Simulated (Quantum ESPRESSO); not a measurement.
# Cu3TeF (invented, antiperovskite type): deformation potentials from strained cells

What does a small strain do to the gap and valleys of Cu3TeF (invented, antiperovskite type)? The cell was relaxed beforehand at this level; its volume lies 47.7 % under that of the starting entry.

Method: DFT PBEsol, scalar-relativistic, plane waves, GBRV ultrasoft pseudopotentials, in Quantum ESPRESSO 7.5.

## 1. The starting structure

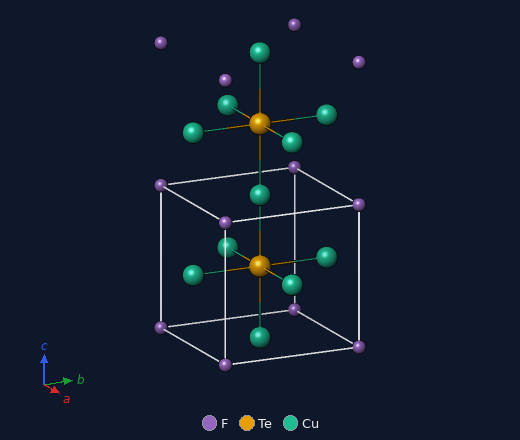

Start, viewed from a free direction; fluorine purple, tellurium orange, copper teal. 1×1×2 cells are drawn. Some periodic images of atoms are drawn too.

## 2. Ground state

The self-consistent density of the unstrained cell, on which its band runs build.

Input file scf.in:

```
 &control
    calculation='scf',
    prefix='x',
    outdir='./tmp',
    pseudo_dir='./pseudo',
    tprnfor=.true.,
    tstress=.true.,
 /
 &system
    ibrav=0,
    nat=5,
    ntyp=3,
    ecutwfc=45.0,
    ecutrho=270.0,
    occupations='smearing',
    smearing='mv',
    degauss=0.02,
 /
 &electrons
    conv_thr=1.0d-12,
    mixing_beta=0.7,
    electron_maxstep=100,
 /
ATOMIC_SPECIES
 F      18.9984  F.upf
 Te    127.6000  Te.upf
 Cu     63.5460  Cu.upf
CELL_PARAMETERS angstrom
     4.801431268    0.000000000    0.000000000
     0.000000000    4.801431268    0.000000000
     0.000000000    0.000000000    4.801431268
ATOMIC_POSITIONS crystal
 F      0.000000000   0.000000000   0.000000000
 Te     0.500000000   0.500000000   0.500000000
 Cu     0.500000000   0.500000000   0.000000000
 Cu     0.500000000   0.000000000   0.500000000
 Cu     0.000000000   0.500000000   0.500000000
K_POINTS automatic
 6 6 6 0 0 0
```

On the command line:

```
OMP_NUM_THREADS=1 mpirun -n 4 pw.x -nk 4 -in scf.in > scf.out
```

Log:

```text
Program PWSCF v.7.5

     This program is part of the open-source Quantum ESPRESSO suite
     for quantum simulation of materials; please cite
         "P. Giannozzi et al., J. Phys.:Condens. Matter 21 395502 (2009);
         "P. Giannozzi et al., J. Phys.:Condens. Matter 29 465901 (2017);
         "P. Giannozzi et al., J. Chem. Phys. 152 154105 (2020);
     in publications or presentations arising from this work. More details at

[...]
Computing stress (Cartesian axis) and pressure

          total   stress  (Ry/bohr**3)                   (kbar)     P=       -1.87
  -0.00001270   0.00000000   0.00000000           -1.87        0.00        0.00
   0.00000000  -0.00001270   0.00000000            0.00       -1.87        0.00
   0.00000000   0.00000000  -0.00001270            0.00        0.00       -1.87

     Writing all to output data dir ./tmp/x.save/ :
     XML data file, charge density, pseudopotentials, collected wavefunctions

   JOB DONE.
[key lines of the parts left out:]
!    total energy              =   -1285.19631186 Ry
the Fermi energy is     5.8302 ev
convergence has been achieved in  28 iterations
```

Elapsed: 42 s, on 4 MPI ranks of Arm Neoverse V1, shared host; peak memory 0.15 GiB.

Numbers from this step:

```
free energy                  : -17485.9866 eV
energy per atom              : -3497.1973 eV
volume per atom              : 22.14 Å³
pressure                     : -0.1870 GPa
gap on the ground-state mesh : 1.901 eV
```

At this level the gap is 1.90 eV on the k-mesh of the self-consistent run, which can miss the band edges.

## 3. Curvature at the band edges

The curvature is taken from levels at small steps around each extremum, in 13 directions and at two step lengths.

Input file bands.in:

```
 &control
  verbosity = 'high'
    calculation='bands',
    prefix='x',
    outdir='./tmp',
    pseudo_dir='./pseudo',
 /
 &system
  nbnd = 46
    ibrav=0,
    nat=5,
    ntyp=3,
    ecutwfc=45.0,
    ecutrho=270.0,
    occupations='smearing',
    smearing='mv',
    degauss=0.02,
 /
 &electrons
  diago_full_acc = .true.
  diago_thr_init = 1.0d-9
    conv_thr=1.0d-12,
    mixing_beta=0.7,
    electron_maxstep=100,
 /
ATOMIC_SPECIES
 F      18.9984  F.upf
 Te    127.6000  Te.upf
 Cu     63.5460  Cu.upf
CELL_PARAMETERS angstrom
     4.801431268    0.000000000    0.000000000
     0.000000000    4.801431268    0.000000000
     0.000000000    0.000000000    4.801431268
ATOMIC_POSITIONS crystal
 F      0.000000000   0.000000000   0.000000000
 Te     0.500000000   0.500000000   0.500000000
 Cu     0.500000000   0.500000000   0.000000000
 Cu     0.500000000   0.000000000   0.500000000
 Cu     0.000000000   0.500000000   0.500000000
K_POINTS crystal
 159
   0.000000000  0.000000000  0.000000000 1
   0.006113372  0.000000000  0.000000000 1
   0.000000000  0.006113372  0.000000000 1
   0.000000000  0.000000000  0.006113372 1
   0.004322807  0.004322807  0.000000000 1
   0.004322807 -0.004322807  0.000000000 1
   0.004322807  0.000000000  0.004322807 1
   0.004322807  0.000000000 -0.004322807 1
      [... 151 more points cut here ...]
```

On the command line:

```
OMP_NUM_THREADS=1 mpirun -n 4 pw.x -nk 4 -in bands.in > bands.out
```

Log:

```text
[banner, memory and clock lines left out]
Program PWSCF v.7.5

     Atomic positions and unit cell read from directory:
     ./tmp/x.save/

     Message from routine setup:
     using ibrav=0 with symmetry is DISCOURAGED, use correct ibrav instead

     G-vector sticks info

     bravais-lattice index     =            0
     lattice parameter (alat)  =       9.0734  a.u.
     unit-cell volume          =     746.9796 (a.u.)^3
     number of atoms/cell      =            5
     number of atomic types    =            3
     number of electrons       =        70.00
[...]
k = 0.0000 0.0000 0.0061 (  3791 PWs)   bands (ev):

  -106.1259-106.1257-106.1257 -63.9124 -63.9124 -63.9124 -63.6165 -63.6165
[...]
12.4958  12.8468  12.8468  12.8475  14.2370  14.2404

     [... levels at further points cut ...]
          k = 0.0353-0.5353-0.5353 (  3809 PWs)   bands (ev):

  -106.1258-106.1258-106.1257 -63.9133 -63.9124 -63.9107 -63.6171 -63.6165
[...]
3.2790   3.2827   3.4742   3.5144   3.6293   3.7352   3.7450   4.3613
     4.3690   4.6453   4.6626   6.6562   6.7501   9.9921   9.9973  11.4262
    11.4808  12.1327  12.8240  13.5284  14.4296  16.2253

     XML data file, pseudopotentials, collected wavefunctions
```

Wall time 85 s (4 MPI ranks); peak memory 0.1 GiB.

This step gave:

```yaml
gap: 1.901 eV
least_direct_gap_at_the_extrema: 1.926 eV
```

Principal masses from central differences at 0.008 and 0.03 1/Å; none where several bands meet, where no mass tensor could be fitted or where the gap at the point is too small for a parabola; 0.04 and 0.08 1/Å away from Γ, extrapolated to zero step, since the plane-wave count jumps with k. Band extrema:

| band | point | k1 | k2 | k3 | valleys in the zone | degeneracy | E - E_VBM (eV) | direct gap there (eV) | m1 (m_e) | m2 (m_e) | m3 (m_e) | DOS mass of one valley (m_e) | conductivity mass (m_e) | non-parabolicity (1/eV) |
| --- | --- | --- | --- | --- | --- | --- | --- | --- | --- | --- | --- | --- | --- | --- |
| conduction | Γ | 0 | 0 | 0 | 1 | 2 | 1.901 | 2.36 | - | - | - | - | - | - |
| conduction | M | 0 | -0.5 | -0.5 | 3 | 1 | 1.926 | 1.926 | 0.14 | 2.77 | 2.77 | 1.02 | 0.381 | - |
| valence | M | 0 | -0.5 | -0.5 | 3 | 2 | 0 | 1.926 | - | - | - | - | - | - |

The refined gap is 1.901 eV, within a few meV of the value on the ground-state mesh. Spin–orbit coupling is left out, and with these heavy atoms it can move the edges and change the masses.

## 4. Ground state of the strained cell: uniform, +1 %

Uniform scaling of the cell gives the volume potentials and the stiffness against it.

The cell differs from the one that the last finished run ended in (a 4.801 → 4.849 Å, b 4.801 → 4.849 Å, c 4.801 → 4.849 Å).

scf.in, as its differences from that of step 2:

```diff
@@ -19,3 +19,3 @@
  &electrons
-    conv_thr=1.0d-12,
+    conv_thr=1.0d-10,
     mixing_beta=0.7,
@@ -28,5 +28,5 @@
 CELL_PARAMETERS angstrom
-     4.801431268    0.000000000    0.000000000
-     0.000000000    4.801431268    0.000000000
-     0.000000000    0.000000000    4.801431268
+     4.849445581    0.000000000    0.000000000
+     0.000000000    4.849445581    0.000000000
+     0.000000000    0.000000000    4.849445581
 ATOMIC_POSITIONS crystal
@@ -38,2 +38,2 @@
 K_POINTS automatic
- 6 6 6 0 0 0
+ 4 4 4 0 0 0
```

On the command line:

```
OMP_NUM_THREADS=1 mpirun -n 4 pw.x -nk 4 -in scf.in > scf.out
```

Log:

```text
[banner, memory and clock lines left out]
Program PWSCF v.7.5

     Message from routine setup:
     using ibrav=0 with symmetry is DISCOURAGED, use correct ibrav instead

     G-vector sticks info

     bravais-lattice index     =            0
     lattice parameter (alat)  =       9.1641  a.u.
     unit-cell volume          =     769.6138 (a.u.)^3
     number of atoms/cell      =            5
     number of atomic types    =            3
[...]
Total force =     0.000000     Total SCF correction =     0.000000

     Computing stress (Cartesian axis) and pressure

          total   stress  (Ry/bohr**3)                   (kbar)     P=      -16.64
  -0.00011310   0.00000000   0.00000000          -16.64        0.00        0.00
   0.00000000  -0.00011310   0.00000000            0.00      -16.64        0.00
   0.00000000   0.00000000  -0.00011310            0.00        0.00      -16.64

     XML data file, charge density, pseudopotentials, collected wavefunctions
[key lines of the parts left out:]
!    total energy              =   -1285.19535650 Ry
the Fermi energy is     5.4854 ev
convergence has been achieved in  26 iterations
```

Run time: 27 s. Hardware: 4 MPI ranks; peak memory 0.16 GiB; 1.8 min of CPU time.

A gap read on the k-mesh alone can miss the band edges.

## 5. Strained cell: uniform, +1 %

The levels at the band extrema in this cell.

Input file bands.in:

```
 &control
  verbosity = 'high'
    calculation='bands',
    prefix='x',
    outdir='./tmp',
    pseudo_dir='./pseudo',
 /
 &system
  nbnd = 43
    ibrav=0,
    nat=5,
    ntyp=3,
    ecutwfc=45.0,
    ecutrho=270.0,
    occupations='smearing',
    smearing='mv',
    degauss=0.02,
 /
 &electrons
  diago_full_acc = .true.
  diago_thr_init = 1.0d-9
    conv_thr=1.0d-10,
    mixing_beta=0.7,
    electron_maxstep=100,
 /
ATOMIC_SPECIES
 F      18.9984  F.upf
 Te    127.6000  Te.upf
 Cu     63.5460  Cu.upf
CELL_PARAMETERS angstrom
     4.849445581    0.000000000    0.000000000
     0.000000000    4.849445581    0.000000000
     0.000000000    0.000000000    4.849445581
ATOMIC_POSITIONS crystal
 F      0.000000000   0.000000000   0.000000000
 Te     0.500000000   0.500000000   0.500000000
 Cu     0.500000000   0.500000000   0.000000000
 Cu     0.500000000   0.000000000   0.500000000
 Cu     0.000000000   0.500000000   0.500000000
K_POINTS crystal
 7
   0.000000000  0.000000000  0.000000000 1
   0.000000000  0.500000000  0.500000000 1
   0.500000000  0.000000000  0.500000000 1
   0.500000000  0.500000000  0.000000000 1
   0.000000000  0.500000000  0.500000000 1
   0.500000000  0.000000000  0.500000000 1
   0.500000000  0.500000000  0.000000000 1
```

On the command line:

```
OMP_NUM_THREADS=1 mpirun -n 4 pw.x -nk 4 -in bands.in > bands.out
```

Log:

```text
[banner, memory and clock lines left out]
Program PWSCF v.7.5

     Atomic positions and unit cell read from directory:
     ./tmp/x.save/

     Message from routine setup:
     using ibrav=0 with symmetry is DISCOURAGED, use correct ibrav instead

     G-vector sticks info

     bravais-lattice index     =            0
     lattice parameter (alat)  =       9.1641  a.u.
     unit-cell volume          =     769.6138 (a.u.)^3
     number of atoms/cell      =            5
     number of atomic types    =            3
     number of electrons       =        70.00
[...]
10.9914  11.9571  12.5946

          k = 0.5000 0.5000 0.0000 (  3932 PWs)   bands (ev):

  -106.3825-106.3825-106.3825 -64.1595 -64.1587 -64.1572 -63.8792 -63.8786
[...]
10.9914  11.9571  12.5946

     [... levels at further points cut ...]
          k = 0.5000 0.5000 0.0000 (  3932 PWs)   bands (ev):

  -106.3825-106.3825-106.3825 -64.1595 -64.1587 -64.1572 -63.8792 -63.8786
[...]
3.0307   3.0307   3.2101   3.2407   3.3561   3.4727   3.4727   4.0614
     4.1051   4.3730   4.3730   6.2073   6.4238   9.7309   9.7309  10.9914
    10.9914  11.9571  12.5946

     XML data file, pseudopotentials, collected wavefunctions
```

Elapsed: 4.8 s, on 4 MPI ranks; peak memory 0.16 GiB; 19 s of CPU time.

From the highest filled level of the list; bands 1 to 35 are filled. Levels at the listed points:

| k1 | k2 | k3 | band 33 (eV) | band 34 (eV) | band 35 (eV) | band 36 (eV) | band 37 (eV) | band 38 (eV) |
| --- | --- | --- | --- | --- | --- | --- | --- | --- |
| 0 | 0 | 0 | -0.4196 | -0.4196 | -0.4196 | 1.828 | 1.828 | 2.006 |
| 0 | 0.5 | 0.5 | -0.2678 | 0 | 0 | 1.834 | 2.051 | 5.358 |
| 0.5 | 0 | 0.5 | -0.2678 | 0 | 0 | 1.834 | 2.051 | 5.358 |
| 0.5 | 0.5 | 0 | -0.2678 | 0 | 0 | 1.834 | 2.051 | 5.358 |
| 0 | 0.5 | 0.5 | -0.2678 | 0 | 0 | 1.834 | 2.051 | 5.358 |
| 0.5 | 0 | 0.5 | -0.2678 | 0 | 0 | 1.834 | 2.051 | 5.358 |
| 0.5 | 0.5 | 0 | -0.2678 | 0 | 0 | 1.834 | 2.051 | 5.358 |

## 6. Ground state of the strained cell: uniform, -1 %

The opposite sign, so that central differences cancel the even orders.

The cell differs from the one that the last finished run ended in (a 4.849 → 4.753 Å, b 4.849 → 4.753 Å, c 4.849 → 4.753 Å).

scf.in, as its differences from that of step 4:

```diff
@@ -28,5 +28,5 @@
 CELL_PARAMETERS angstrom
-     4.849445581    0.000000000    0.000000000
-     0.000000000    4.849445581    0.000000000
-     0.000000000    0.000000000    4.849445581
+     4.753416955    0.000000000    0.000000000
+     0.000000000    4.753416955    0.000000000
+     0.000000000    0.000000000    4.753416955
 ATOMIC_POSITIONS crystal
```

On the command line:

```
OMP_NUM_THREADS=1 mpirun -n 4 pw.x -nk 4 -in scf.in > scf.out
```

Log:

```text
[banner, memory and clock lines left out]
Program PWSCF v.7.5

     Message from routine setup:
     using ibrav=0 with symmetry is DISCOURAGED, use correct ibrav instead

     G-vector sticks info

     bravais-lattice index     =            0
     lattice parameter (alat)  =       8.9827  a.u.
     unit-cell volume          =     724.7936 (a.u.)^3
     number of atoms/cell      =            5
     number of atomic types    =            3
[...]
Total force =     0.000000     Total SCF correction =     0.000000

     Computing stress (Cartesian axis) and pressure

          total   stress  (Ry/bohr**3)                   (kbar)     P=       16.39
   0.00011139   0.00000000   0.00000000           16.39        0.00        0.00
   0.00000000   0.00011139   0.00000000            0.00       16.39        0.00
   0.00000000   0.00000000   0.00011139            0.00        0.00       16.39

     XML data file, charge density, pseudopotentials, collected wavefunctions
[key lines of the parts left out:]
!    total energy              =   -1285.19461909 Ry
the Fermi energy is     6.1531 ev
convergence has been achieved in  31 iterations
```

It took 29 s on 4 MPI ranks; peak memory 0.16 GiB; 1.9 min of CPU time.

The run ends at a pressure of 1.64 GPa.

## 7. Strained cell: uniform, -1 %

bands.in, as its differences from that of step 5:

```diff
@@ -30,5 +30,5 @@
 CELL_PARAMETERS angstrom
-     4.849445581    0.000000000    0.000000000
-     0.000000000    4.849445581    0.000000000
-     0.000000000    0.000000000    4.849445581
+     4.753416955    0.000000000    0.000000000
+     0.000000000    4.753416955    0.000000000
+     0.000000000    0.000000000    4.753416955
 ATOMIC_POSITIONS crystal
```

On the command line:

```
OMP_NUM_THREADS=1 mpirun -n 4 pw.x -nk 4 -in bands.in > bands.out
```

Log:

```text
[banner, memory and clock lines left out]
Program PWSCF v.7.5

     Atomic positions and unit cell read from directory:
     ./tmp/x.save/

     Message from routine setup:
     using ibrav=0 with symmetry is DISCOURAGED, use correct ibrav instead

     G-vector sticks info

     bravais-lattice index     =            0
     lattice parameter (alat)  =       8.9827  a.u.
     unit-cell volume          =     724.7936 (a.u.)^3
     number of atoms/cell      =            5
     number of atomic types    =            3
     number of electrons       =        70.00
[...]
11.8306  12.8911  13.7134

          k = 0.5000 0.5000 0.0000 (  3676 PWs)   bands (ev):

  -105.8555-105.8555-105.8555 -63.6534 -63.6524 -63.6503 -63.3417 -63.3409
[...]
11.8306  12.8911  13.7134

     [... levels at further points cut ...]
          k = 0.5000 0.5000 0.0000 (  3676 PWs)   bands (ev):

  -105.8555-105.8555-105.8555 -63.6534 -63.6524 -63.6503 -63.3417 -63.3409
[...]
3.5355   3.5355   3.7506   3.7895   3.9177   4.0265   4.0265   4.6395
     4.7257   4.9653   4.9653   6.9432   7.0053  10.4264  10.4264  11.8306
    11.8306  12.8911  13.7134

     XML data file, pseudopotentials, collected wavefunctions
```

It took 4.7 s on 4 MPI ranks; peak memory 0.16 GiB.

From the highest filled level of the list; bands 1 to 35 are filled. Levels at the listed points:

| k1 | k2 | k3 | band 33 (eV) | band 34 (eV) | band 35 (eV) | band 36 (eV) | band 37 (eV) | band 38 (eV) |
| --- | --- | --- | --- | --- | --- | --- | --- | --- |
| 0 | 0 | 0 | -0.508 | -0.508 | -0.508 | 1.993 | 1.993 | 2.331 |
| 0 | 0.5 | 0.5 | -0.2396 | 0 | 0 | 1.978 | 2.04 | 5.461 |
| 0.5 | 0 | 0.5 | -0.2396 | 0 | 0 | 1.978 | 2.04 | 5.461 |
| 0.5 | 0.5 | 0 | -0.2396 | 0 | 0 | 1.978 | 2.04 | 5.461 |
| 0 | 0.5 | 0.5 | -0.2396 | 0 | 0 | 1.978 | 2.04 | 5.461 |
| 0.5 | 0 | 0.5 | -0.2396 | 0 | 0 | 1.978 | 2.04 | 5.461 |
| 0.5 | 0.5 | 0 | -0.2396 | 0 | 0 | 1.978 | 2.04 | 5.461 |

## 8. Ground state of the strained cell: along z, +1 %

A stretch along z lowers the symmetry: it can split degenerate edges and shift valleys on the z axis against those on x and y.

The cell differs from the one that the last finished run ended in (a 4.753 → 4.801 Å, b 4.753 → 4.801 Å, c 4.753 → 4.849 Å).

scf.in, as its differences from that of step 6:

```diff
@@ -28,5 +28,5 @@
 CELL_PARAMETERS angstrom
-     4.753416955    0.000000000    0.000000000
-     0.000000000    4.753416955    0.000000000
-     0.000000000    0.000000000    4.753416955
+     4.801431268    0.000000000    0.000000000
+     0.000000000    4.801431268    0.000000000
+     0.000000000    0.000000000    4.849445581
 ATOMIC_POSITIONS crystal
```

On the command line:

```
OMP_NUM_THREADS=1 mpirun -n 4 pw.x -nk 4 -in scf.in > scf.out
```

Log:

```text
[banner, memory and clock lines left out]
Program PWSCF v.7.5

     Message from routine setup:
     using ibrav=0 with symmetry is DISCOURAGED, use correct ibrav instead

     G-vector sticks info

     bravais-lattice index     =            0
     lattice parameter (alat)  =       9.0734  a.u.
     unit-cell volume          =     754.4494 (a.u.)^3
     number of atoms/cell      =            5
     number of atomic types    =            3
[...]
Total force =     0.000000     Total SCF correction =     0.000000

     Computing stress (Cartesian axis) and pressure

          total   stress  (Ry/bohr**3)                   (kbar)     P=       -6.67
  -0.00001622   0.00000000   0.00000000           -2.39        0.00        0.00
   0.00000000  -0.00001622   0.00000000            0.00       -2.39        0.00
   0.00000000   0.00000000  -0.00010358            0.00        0.00      -15.24

     XML data file, charge density, pseudopotentials, collected wavefunctions
[key lines of the parts left out:]
!    total energy              =   -1285.19597497 Ry
the Fermi energy is     5.7043 ev
convergence has been achieved in  26 iterations
```

Wall time 38 s (4 MPI ranks); peak memory 0.16 GiB; 2.5 min of CPU time.

The run ends at a pressure of -0.67 GPa.

(Part 1 of 2 ends here.)

[Launcher and loader lines and one remark on files are left out of these logs.]

[Logs are printed without paths, hosts, clocks, repeated set-up lines and the standing remarks that a program may print on its own settings, such as how far it seeks lower states.]

[Hosts, paths, dates, database ids (printed as entryN), source tags and the programs' standing remarks are cut or masked in the printed files.]
